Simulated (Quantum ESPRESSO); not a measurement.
# Strain and the band edges of CdH2 (invented, CdI2 type)

Aim: how do the band edges of CdH2 (invented, CdI2 type) move and split under small strains? The cell was relaxed beforehand at this level; its volume lies 16.4 % under that of the starting entry.

Program: Quantum ESPRESSO 7.5. Level of theory: DFT PBE, scalar-relativistic, plane waves, SG15 norm-conserving pseudopotentials. Results are calculated unless marked as measured.

### Step 1. The structure

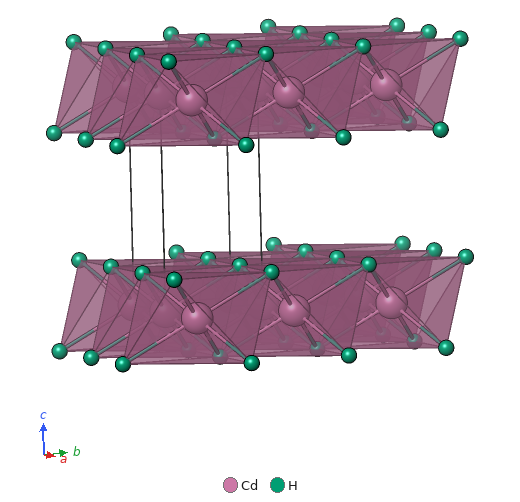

The starting structure, seen slightly off an axis (cadmium pink, hydrogen teal). 2×2×1 cells are drawn. Some periodic images of atoms are drawn too.

As a file:

```cif
data_structure
_symmetry_space_group_name_H-M 'P-3m1'
_symmetry_Int_Tables_number 164
_cell_length_a 3.1697
_cell_length_b 3.1697
_cell_length_c 5.1563
_cell_angle_alpha 90.000
_cell_angle_beta 90.000
_cell_angle_gamma 120.000
_cell_volume 44.86
loop_
_atom_site_label
_atom_site_type_symbol
_atom_site_symmetry_multiplicity
_atom_site_Wyckoff_symbol
_atom_site_fract_x
_atom_site_fract_y
_atom_site_fract_z
_atom_site_occupancy
Cd1 Cd 1 a 0.00000 0.00000 0.00000 1
H1 H 2 d 0.33333 0.66667 0.19768 1
```

### Step 2. Ground state

The self-consistent density of the unstrained cell, on which its band runs build.

scf.in

```
 &control
    calculation='scf',
    prefix='x',
    outdir='./tmp',
    pseudo_dir='./pseudo',
    tprnfor=.true.,
    tstress=.true.,
 /
 &system
    ibrav=0,
    nat=3,
    ntyp=2,
    ecutwfc=60.0,
    occupations='fixed',
    nbnd=13,
 /
 &electrons
    conv_thr=1.0d-12,
    mixing_beta=0.7,
    electron_maxstep=100,
 /
ATOMIC_SPECIES
 Cd    112.4140  Cd.upf
 H       1.0080  H.upf
CELL_PARAMETERS angstrom
     3.169670941    0.000000000    0.000000000
    -1.584835470    2.745015557    0.000000000
     0.000000000    0.000000000    5.156278578
ATOMIC_POSITIONS crystal
 Cd     0.000000000   0.000000000   0.000000000
 H      0.333333333   0.666666667   0.197676118
 H      0.666666667   0.333333333   0.802323882
K_POINTS automatic
 9 9 4 0 0 0
```

Launch:

```
$ OMP_NUM_THREADS=1 mpirun -n 4 pw.x -nk 4 -in scf.in > scf.out
```

Output:

```text
Program PWSCF v.7.5

     This program is part of the open-source Quantum ESPRESSO suite
     for quantum simulation of materials; please cite
         "P. Giannozzi et al., J. Phys.:Condens. Matter 21 395502 (2009);
         "P. Giannozzi et al., J. Phys.:Condens. Matter 29 465901 (2017);
         "P. Giannozzi et al., J. Chem. Phys. 152 154105 (2020);
     in publications or presentations arising from this work. More details at

     Message from routine setup:
[...]
Total force =     0.000012     Total SCF correction =     0.000000

     Computing stress (Cartesian axis) and pressure

          total   stress  (Ry/bohr**3)                   (kbar)     P=       -0.72
  -0.00000444   0.00000000  -0.00000000           -0.65        0.00       -0.00
   0.00000000  -0.00000444  -0.00000000            0.00       -0.65       -0.00
   0.00000000   0.00000000  -0.00000591            0.00        0.00       -0.87

     Writing all to output data dir ./tmp/x.save/ :
     XML data file, charge density, pseudopotentials, collected wavefunctions

   JOB DONE.
[key lines of the parts left out:]
!    total energy              =    -313.11498661 Ry
convergence has been achieved in  10 iterations
```

Elapsed: 6.5 s, on 4 MPI ranks of Arm Neoverse V1, shared host; peak memory 0.09 GiB; 26 s of CPU time.

A gap read on the k-mesh alone can miss the band edges.

Numbers from this step:

* free energy: -4260.1464 eV
* energy per atom: -1420.0488 eV
* volume per atom: 14.95 Å³
* pressure: -0.07233 GPa
* gap on the ground-state mesh: 1.635 eV

At this level the gap is 1.63 eV on the k-mesh of the self-consistent run, which can miss the band edges.

### Step 3. Curvature at the band edges

Central differences along 13 directions give the curvature at each extremum. Two step lengths are used, which the caption names.

bands.in

```
 &control
  verbosity = 'high'
    calculation='bands',
    prefix='x',
    outdir='./tmp',
    pseudo_dir='./pseudo',
 /
 &system
  nbnd = 20
    ibrav=0,
    nat=3,
    ntyp=2,
    ecutwfc=60.0,
    occupations='fixed',
 /
 &electrons
  diago_full_acc = .true.
  diago_thr_init = 1.0d-9
    conv_thr=1.0d-12,
    mixing_beta=0.7,
    electron_maxstep=100,
 /
ATOMIC_SPECIES
 Cd    112.4140  Cd.upf
 H       1.0080  H.upf
CELL_PARAMETERS angstrom
     3.169670941    0.000000000    0.000000000
    -1.584835470    2.745015557    0.000000000
     0.000000000    0.000000000    5.156278578
ATOMIC_POSITIONS crystal
 Cd     0.000000000   0.000000000   0.000000000
 H      0.333333333   0.666666667   0.197676118
 H      0.666666667   0.333333333   0.802323882
K_POINTS crystal
 106
   0.333333333  0.333333333  0.000000000 1
   0.353512085  0.323243957  0.000000000 1
   0.333333333  0.350808645  0.000000000 1
   0.333333333  0.333333333  0.032825889 1
   0.347601866  0.338555979  0.000000000 1
   0.347601866  0.313842156  0.000000000 1
   0.347601866  0.326199067  0.023211409 1
   0.347601866  0.326199067 -0.023211409 1
      [... 98 more points cut here ...]
```

Launch:

```
$ OMP_NUM_THREADS=1 mpirun -n 4 pw.x -nk 4 -in bands.in > bands.out
```

Output:

```text
[banner, memory and clock lines left out]
Program PWSCF v.7.5

     Atomic positions and unit cell read from directory:
     ./tmp/x.save/

     Message from routine setup:
     using ibrav=0 with symmetry is DISCOURAGED, use correct ibrav instead

     G-vector sticks info

     bravais-lattice index     =            0
     lattice parameter (alat)  =       5.9898  a.u.
     unit-cell volume          =     302.7554 (a.u.)^3
     number of atoms/cell      =            3
     number of atomic types    =            2
     number of electrons       =        22.00
[...]
16.1314  17.3638  25.5569  25.9561

          k = 0.3333 0.5975 0.0000 (  2394 PWs)   bands (ev):

[...]
16.1054  17.3704  25.5186  25.9918

          k = 0.3333 0.5774 0.0202 (  2394 PWs)   bands (ev):

[...]
15.9523  17.3549  25.7908  25.7908

     [... levels at further points cut ...]
          k = 0.2596 0.3859-0.0233 (  2373 PWs)   bands (ev):

   -96.3775 -57.4350 -57.4252 -57.4125  -2.9862  -2.4721  -2.4156  -2.1759
    -1.9097   1.2575   5.2599   8.6947  10.6959  12.4581  14.0020  15.3997
    18.4008  19.6290  22.3384  24.9822

     XML data file, pseudopotentials, collected wavefunctions
```

Run time: 11 s. Hardware: 4 MPI ranks; peak memory 0.09 GiB.

Numbers from this step:

- gap: 1.601 eV
- least direct gap at the extrema: 2.835 eV

Principal masses from central differences at 0.008 and 0.03 1/Å; none where several bands meet, where no mass tensor could be fitted or where the gap at the point is too small for a parabola; 0.04 and 0.08 1/Å away from Γ, extrapolated to zero step, since the plane-wave count jumps with k. Band extrema:

| band | point | k1 | k2 | k3 | valleys in the zone | degeneracy | E - E_VBM (eV) | direct gap there (eV) | m1 (m_e) | m2 (m_e) | m3 (m_e) | DOS mass of one valley (m_e) | conductivity mass (m_e) | non-parabolicity (1/eV) |
| --- | --- | --- | --- | --- | --- | --- | --- | --- | --- | --- | --- | --- | --- | --- |
| conduction | K | 0.3333 | 0.3333 | 0 | 2 | 1 | 1.601 | 2.835 | 0.224 | 0.224 | 2.37 | 0.493 | 0.321 | - |
| valence | Γ-K 0.71 | 0.2363 | 0.2363 | 0 | 6 | 1 | 0 | 3.29 | 0.353 | 0.651 | 2.18 | 0.794 | 0.621 | - |

The refined gap is 1.601 eV, 33 meV under the value on the ground-state mesh, which misses an extremum.

### Step 4. Ground state of the strained cell: uniform, +1 %

Uniform scaling of the cell gives the volume potentials and the stiffness against it.

The cell differs from the one that the last finished run ended in (a 3.170 → 3.201 Å, b 3.170 → 3.201 Å, c 5.156 → 5.208 Å).

relax.in

```
 &control
    calculation='relax',
    prefix='x',
    outdir='./tmp',
    pseudo_dir='./pseudo',
    tprnfor=.true.,
    tstress=.true.,
    forc_conv_thr=1.5d-04,
    etot_conv_thr=1.0d-06,
    nstep=40,
 /
 &system
    ibrav=0,
    nat=3,
    ntyp=2,
    ecutwfc=60.0,
    occupations='fixed',
    nbnd=13,
 /
 &electrons
    conv_thr=1.0d-10,
    mixing_beta=0.7,
    electron_maxstep=100,
 /
 &ions
 /
ATOMIC_SPECIES
 Cd    112.4140  Cd.upf
 H       1.0080  H.upf
CELL_PARAMETERS angstrom
     3.201367651    0.000000000    0.000000000
    -1.600683825    2.772465712    0.000000000
     0.000000000    0.000000000    5.207841364
ATOMIC_POSITIONS crystal
 Cd     0.000000000   0.000000000   0.000000000
 H      0.333333333   0.666666667   0.197676118
 H      0.666666667   0.333333333   0.802323882
K_POINTS automatic
 9 9 4 0 0 0
```

Launch:

```
$ OMP_NUM_THREADS=1 mpirun -n 4 pw.x -nk 4 -in relax.in > relax.out
```

Output:

```text
[banner, memory and clock lines left out]
Program PWSCF v.7.5

     Message from routine setup:
     using ibrav=0 with symmetry is DISCOURAGED, use correct ibrav instead

     G-vector sticks info

     bravais-lattice index     =            0
     lattice parameter (alat)  =       6.0497  a.u.
     unit-cell volume          =     311.9292 (a.u.)^3
     number of atoms/cell      =            3
     number of atomic types    =            2
     number of electrons       =        22.00
[...]
bfgs converged in   8 scf cycles and   7 bfgs steps
     (criteria: energy <  1.0E-06 Ry, force <  1.5E-04 Ry/Bohr)

     End of BFGS Geometry Optimization

     Final energy             =    -313.1148125350 Ry

     File ./tmp/x.bfgs deleted, as requested
Begin final coordinates

ATOMIC_POSITIONS (crystal)
[...]
H                0.3333333330        0.6666666670        0.1925343950
H                0.6666666670        0.3333333330        0.8074656050
End final coordinates

     XML data file, charge density, pseudopotentials, collected wavefunctions
[key lines of the parts left out:]
!    total energy              =    -313.11481254 Ry
convergence has been achieved in   2 iterations
```

Elapsed: 24 s, on 4 MPI ranks; peak memory 0.14 GiB.

The steps of the relaxation:

| step | energy less that of the first step (eV) | largest force (eV/Å) |
| --- | --- | --- |
| 1 | 0.0000 | 0.0887 |
| 2 | -0.0003 | 0.0827 |
| 3 | -0.0006 | 0.0761 |
| 4 | -0.0011 | 0.0661 |
| 5 | -0.0016 | 0.0512 |
| 6 | -0.0021 | 0.0287 |
| 7 | -0.0024 | 0.0001 |
| 8 | -0.0024 | 0.0001 |

The atoms that moved most (Å):

| atom | dx | dy | dz | length |
| --- | --- | --- | --- | --- |
| H2 | 0.000 | 0.000 | -0.027 | 0.027 |
| H3 | 0.000 | 0.000 | 0.027 | 0.027 |

Final coordinates:

```cif
data_structure
_symmetry_space_group_name_H-M 'P 1'
_symmetry_Int_Tables_number 1
_cell_length_a 3.2014
_cell_length_b 3.2014
_cell_length_c 5.2078
_cell_angle_alpha 90.000
_cell_angle_beta 90.000
_cell_angle_gamma 120.000
_cell_volume 46.22
loop_
_atom_site_label
_atom_site_type_symbol
_atom_site_fract_x
_atom_site_fract_y
_atom_site_fract_z
_atom_site_occupancy
Cd1 Cd 0.00000 0.00000 0.00000 1
H2 H 0.33333 0.66667 0.19253 1
H3 H 0.66667 0.33333 0.80747 1
```

The relaxation ends 0.8 meV an atom lower, with a largest force of 1.3e-4 eV/Å.

### Step 5. Strained cell: uniform, +1 %

The levels at the band extrema in this cell.

bands.in

```
 &control
  verbosity = 'high'
    calculation='bands',
    prefix='x',
    outdir='./tmp',
    pseudo_dir='./pseudo',
 /
 &system
  nbnd = 17
    ibrav=0,
    nat=3,
    ntyp=2,
    ecutwfc=60.0,
    occupations='fixed',
 /
 &electrons
  diago_full_acc = .true.
  diago_thr_init = 1.0d-9
    conv_thr=1.0d-10,
    mixing_beta=0.7,
    electron_maxstep=100,
 /
 ATOMIC_SPECIES
 Cd    112.4140  Cd.upf
 H       1.0080  H.upf
CELL_PARAMETERS angstrom
     3.201367651    0.000000000    0.000000000
    -1.600683825    2.772465712    0.000000000
     0.000000000    0.000000000    5.207841364
ATOMIC_POSITIONS crystal
 Cd     0.000000000   0.000000000   0.000000000
 H      0.333333333   0.666666667   0.192534395
 H      0.666666667   0.333333333   0.807465605
K_POINTS crystal
 4
   0.333333333  0.333333333  0.000000000 1
  -0.472561171  0.236280585  0.000000000 1
  -0.236280585 -0.236280585  0.000000000 1
  -0.236280585  0.472561171  0.000000000 1
```

Launch:

```
$ OMP_NUM_THREADS=1 mpirun -n 4 pw.x -nk 4 -in bands.in > bands.out
```

Output:

```text
[banner, memory and clock lines left out]
Program PWSCF v.7.5

     Atomic positions and unit cell read from directory:
     ./tmp/x.save/

     Message from routine setup:
     using ibrav=0 with symmetry is DISCOURAGED, use correct ibrav instead

     G-vector sticks info

     bravais-lattice index     =            0
     lattice parameter (alat)  =       6.0497  a.u.
     unit-cell volume          =     311.9292 (a.u.)^3
     number of atoms/cell      =            3
     number of atomic types    =            2
     number of electrons       =        22.00
[...]
-2.3168   3.7139   3.7139   6.4835  11.7120  11.7120  12.1739  15.5433
    15.5433

          k =-0.4726-0.0000 0.0000 (  2435 PWs)   bands (ev):

   -96.6815 -57.7336 -57.7255 -57.7173  -3.2252  -2.7528  -2.7134  -2.4841
[...]
18.0572

          k =-0.2363-0.4092 0.0000 (  2435 PWs)   bands (ev):

[...]
18.0572

          k =-0.2363 0.4092 0.0000 (  2435 PWs)   bands (ev):

   -96.6815 -57.7336 -57.7255 -57.7173  -3.2252  -2.7528  -2.7134  -2.4841
    -2.2235   1.0819   4.9497   8.1486  10.2772  12.2233  13.6019  14.7135
    18.0572

     XML data file, pseudopotentials, collected wavefunctions
```

It took 1 s on 4 MPI ranks; peak memory 0.14 GiB; 3.7 s of CPU time.

From the highest filled level of the list; bands 1 to 11 are filled. Levels at the listed points:

| k1 | k2 | k3 | band 9 (eV) | band 10 (eV) | band 11 (eV) | band 12 (eV) | band 13 (eV) | band 14 (eV) |
| --- | --- | --- | --- | --- | --- | --- | --- | --- |
| 0.3333 | 0.3333 | 0 | -7.266 | -1.236 | -1.236 | 1.534 | 6.762 | 6.762 |
| -0.4726 | 0.2363 | 0 | -7.173 | -3.868 | 0 | 3.199 | 5.327 | 7.274 |
| -0.2363 | -0.2363 | 0 | -7.173 | -3.868 | 0 | 3.199 | 5.327 | 7.274 |
| -0.2363 | 0.4726 | 0 | -7.173 | -3.868 | 0 | 3.199 | 5.327 | 7.274 |

### Step 6. Ground state of the strained cell: uniform, -1 %

The same strain reversed: the difference of the two runs gives the linear term.

The cell differs from the one that the last finished run ended in (a 3.201 → 3.138 Å, b 3.201 → 3.138 Å, c 5.208 → 5.105 Å).

Edit relax.in of step 4 so:

```diff
@@ -30,5 +30,5 @@
 CELL_PARAMETERS angstrom
-     3.201367651    0.000000000    0.000000000
-    -1.600683825    2.772465712    0.000000000
-     0.000000000    0.000000000    5.207841364
+     3.137974232    0.000000000    0.000000000
+    -1.568987116    2.717565401    0.000000000
+     0.000000000    0.000000000    5.104715792
 ATOMIC_POSITIONS crystal
```

Launch:

```
$ OMP_NUM_THREADS=1 mpirun -n 4 pw.x -nk 4 -in relax.in > relax.out
```

Output:

```text
[banner, memory and clock lines left out]
Program PWSCF v.7.5

     Message from routine setup:
     using ibrav=0 with symmetry is DISCOURAGED, use correct ibrav instead

     G-vector sticks info

     bravais-lattice index     =            0
     lattice parameter (alat)  =       5.9299  a.u.
     unit-cell volume          =     293.7633 (a.u.)^3
     number of atoms/cell      =            3
     number of atomic types    =            2
     number of electrons       =        22.00
[...]
bfgs converged in   8 scf cycles and   7 bfgs steps
     (criteria: energy <  1.0E-06 Ry, force <  1.5E-04 Ry/Bohr)

     End of BFGS Geometry Optimization

     Final energy             =    -313.1146994311 Ry

     File ./tmp/x.bfgs deleted, as requested
Begin final coordinates

ATOMIC_POSITIONS (crystal)
[...]
H                0.3333333330        0.6666666670        0.2029457445
H                0.6666666670        0.3333333330        0.7970542555
End final coordinates

     XML data file, charge density, pseudopotentials, collected wavefunctions
[key lines of the parts left out:]
!    total energy              =    -313.11469943 Ry
convergence has been achieved in   2 iterations
```

Run time: 22 s. Hardware: 4 MPI ranks; peak memory 0.14 GiB.

Step by step:

| step | energy less that of the first step (eV) | largest force (eV/Å) |
| --- | --- | --- |
| 1 | 0.0000 | 0.0959 |
| 2 | -0.0004 | 0.0888 |
| 3 | -0.0007 | 0.0810 |
| 4 | -0.0012 | 0.0694 |
| 5 | -0.0018 | 0.0519 |
| 6 | -0.0024 | 0.0259 |
| 7 | -0.0026 | 0.0001 |
| 8 | -0.0026 | 0.0001 |

The atoms that moved most (Å):

| atom | dx | dy | dz | length |
| --- | --- | --- | --- | --- |
| H2 | 0.000 | 0.000 | 0.027 | 0.027 |
| H3 | 0.000 | 0.000 | -0.027 | 0.027 |

Final coordinates:

```
CELL_PARAMETERS angstrom
3.13797 0.00000 0.00000
-1.56899 2.71757 0.00000
0.00000 0.00000 5.10472
ATOMIC_POSITIONS crystal
Cd 0.00000 0.00000 0.00000
H 0.33333 0.66667 0.20295
H 0.66667 0.33333 0.79705
```

The relaxation ends 0.9 meV an atom lower, with a largest force of 1.2e-4 eV/Å.

### Step 7. Strained cell: uniform, -1 %

Edit bands.in of step 5 so:

```diff
@@ -26,9 +26,9 @@
 CELL_PARAMETERS angstrom
-     3.201367651    0.000000000    0.000000000
-    -1.600683825    2.772465712    0.000000000
-     0.000000000    0.000000000    5.207841364
+     3.137974232    0.000000000    0.000000000
+    -1.568987116    2.717565401    0.000000000
+     0.000000000    0.000000000    5.104715792
 ATOMIC_POSITIONS crystal
  Cd     0.000000000   0.000000000   0.000000000
- H      0.333333333   0.666666667   0.192534395
- H      0.666666667   0.333333333   0.807465605
+ H      0.333333333   0.666666667   0.202945744
+ H      0.666666667   0.333333333   0.797054256
 K_POINTS crystal
```

Launch:

```
$ OMP_NUM_THREADS=1 mpirun -n 4 pw.x -nk 4 -in bands.in > bands.out
```

Output:

```text
[banner, memory and clock lines left out]
Program PWSCF v.7.5

     Atomic positions and unit cell read from directory:
     ./tmp/x.save/

     Message from routine setup:
     using ibrav=0 with symmetry is DISCOURAGED, use correct ibrav instead

     G-vector sticks info

     bravais-lattice index     =            0
     lattice parameter (alat)  =       5.9299  a.u.
     unit-cell volume          =     293.7633 (a.u.)^3
     number of atoms/cell      =            3
     number of atomic types    =            2
     number of electrons       =        22.00
[...]
-1.6875   4.4173   4.4173   7.3174  12.3915  12.3915  13.0327  16.3154
    16.3154

          k =-0.4726-0.0000 0.0000 (  2317 PWs)   bands (ev):

   -96.0627 -57.1260 -57.1153 -57.0967  -2.6936  -2.1739  -2.1524  -1.8811
[...]
18.9333

          k =-0.2363-0.4092 0.0000 (  2317 PWs)   bands (ev):

[...]
18.9333

          k =-0.2363 0.4092 0.0000 (  2317 PWs)   bands (ev):

   -96.0627 -57.1260 -57.1153 -57.0967  -2.6936  -2.1739  -2.1524  -1.8811
    -1.5912   1.6715   5.6477   9.0289  11.0536  12.7702  14.4552  15.6430
    18.9333

     XML data file, pseudopotentials, collected wavefunctions
```

Elapsed: 0.96 s, on 4 MPI ranks; peak memory 0.14 GiB; 3.6 s of CPU time.

From the highest filled level of the list; bands 1 to 11 are filled. Levels at the listed points:

| k1 | k2 | k3 | band 9 (eV) | band 10 (eV) | band 11 (eV) | band 12 (eV) | band 13 (eV) | band 14 (eV) |
| --- | --- | --- | --- | --- | --- | --- | --- | --- |
| 0.3333 | 0.3333 | 0 | -7.335 | -1.23 | -1.23 | 1.67 | 6.744 | 6.744 |
| -0.4726 | 0.2363 | 0 | -7.239 | -3.976 | 0 | 3.381 | 5.406 | 7.122 |
| -0.2363 | -0.2363 | 0 | -7.239 | -3.976 | 0 | 3.381 | 5.406 | 7.122 |
| -0.2363 | 0.4726 | 0 | -7.239 | -3.976 | 0 | 3.381 | 5.406 | 7.122 |

### Step 8. Ground state of the strained cell: along x, +1 %

A stretch along x gives the potentials and stresses for that axis.

The cell differs from the one that the last finished run ended in (a 3.138 → 3.201 Å, b 3.138 → 3.178 Å, c 5.105 → 5.156 Å, γ 120.0 → 120.2°).

Edit relax.in of step 6 so:

```diff
@@ -30,5 +30,5 @@
 CELL_PARAMETERS angstrom
-     3.137974232    0.000000000    0.000000000
-    -1.568987116    2.717565401    0.000000000
-     0.000000000    0.000000000    5.104715792
+     3.201367651    0.000000000    0.000000000
+    -1.600683825    2.745015557    0.000000000
+     0.000000000    0.000000000    5.156278578
 ATOMIC_POSITIONS crystal
```

Launch:

```
$ OMP_NUM_THREADS=1 mpirun -n 4 pw.x -nk 4 -in relax.in > relax.out
```

Output:

```text
[banner, memory and clock lines left out]
Program PWSCF v.7.5

     Message from routine setup:
     using ibrav=0 with symmetry is DISCOURAGED, use correct ibrav instead

     G-vector sticks info

     bravais-lattice index     =            0
     lattice parameter (alat)  =       6.0497  a.u.
     unit-cell volume          =     305.7830 (a.u.)^3
     number of atoms/cell      =            3
     number of atomic types    =            2
     number of electrons       =        22.00
[...]
bfgs converged in   8 scf cycles and   7 bfgs steps
     (criteria: energy <  1.0E-06 Ry, force <  1.5E-04 Ry/Bohr)

     End of BFGS Geometry Optimization

     Final energy             =    -313.1149387199 Ry

     File ./tmp/x.bfgs deleted, as requested
Begin final coordinates

ATOMIC_POSITIONS (crystal)
[...]
H                0.3328281829        0.6656563668        0.1960357906
H                0.6671718171        0.3343436332        0.8039642094
End final coordinates

     XML data file, charge density, pseudopotentials, collected wavefunctions
[key lines of the parts left out:]
!    total energy              =    -313.11493872 Ry
convergence has been achieved in   3 iterations
```

Elapsed: 48 s, on 4 MPI ranks; peak memory 0.14 GiB.

Relaxation path:

| step | energy less that of the first step (eV) | largest force (eV/Å) |
| --- | --- | --- |
| 1 | 0.0000 | 0.0296 |
| 2 | 0.0000 | 0.0275 |
| 3 | -0.0001 | 0.0253 |
| 4 | -0.0001 | 0.0220 |
| 5 | -0.0002 | 0.0170 |
| 6 | -0.0002 | 0.0095 |
| 7 | -0.0003 | 0.0015 |
| 8 | -0.0003 | 0.0014 |

The relaxed structure:

```
CELL_PARAMETERS angstrom
3.20137 0.00000 0.00000
-1.60068 2.74502 0.00000
0.00000 0.00000 5.15628
ATOMIC_POSITIONS crystal
Cd 0.00000 0.00000 0.00000
H 0.33283 0.66566 0.19604
H 0.66717 0.33434 0.80396
```

First to last step the energy falls by 0.000 eV; the largest move, 0.009 Å, is that of H3 and 1 other atom alike.

[end of part 1 of 2]

[Launcher and loader lines and one remark on files are left out of these logs.]

[Logs are printed without paths, hosts, clocks, repeated set-up lines and the standing remarks that a program may print on its own settings, such as how far it seeks lower states.]

[Hosts, paths, dates, database ids (printed as entryN), source tags and the programs' standing remarks are cut or masked in the printed files.]
